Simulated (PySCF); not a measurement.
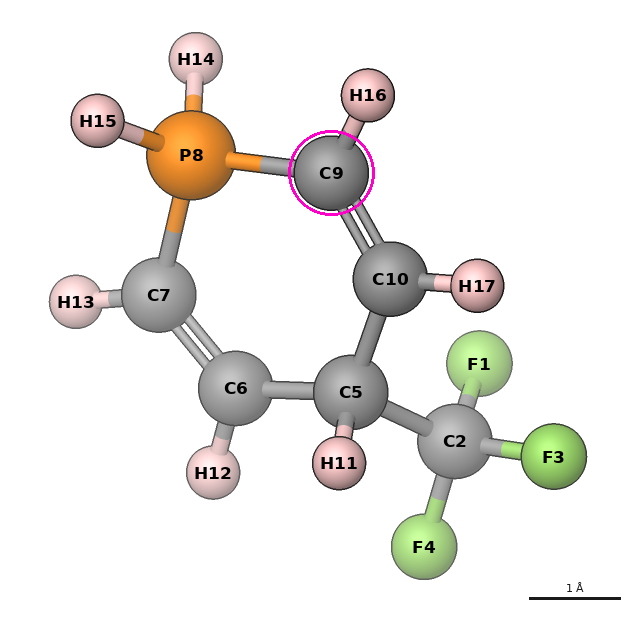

Orthographic view. Atoms fade into the background with distance from the viewer. State: charge +1, singlet. Computed geometry: PBE0-D3(BJ)/def2-SVP optimisation. No frequency run is at hand to confirm it as a minimum.

Name the neighbours of the circled atom.

Answer. The circled atom is C9; it is bonded to P8, C10, H16.

What is the shortest path along bonds from the circled atom to F1?

Answer. C9–C10–C5–C2–F1, 4 bonds; through space the two are 3.72 Å apart.

Of P8 and H15, which is nearer the viewer?

Answer. H15; the bond to P8 points away from the viewer, so it looks shorter than its 1.41 Å.

The PBE0-D3(BJ)/def2-SVP geometry optimisation behind this (17 atoms in its input) took 4.4 min on one thread of Intel Xeon 6975P-C, with a peak memory of 0.84 GiB. The host was shared with other jobs.
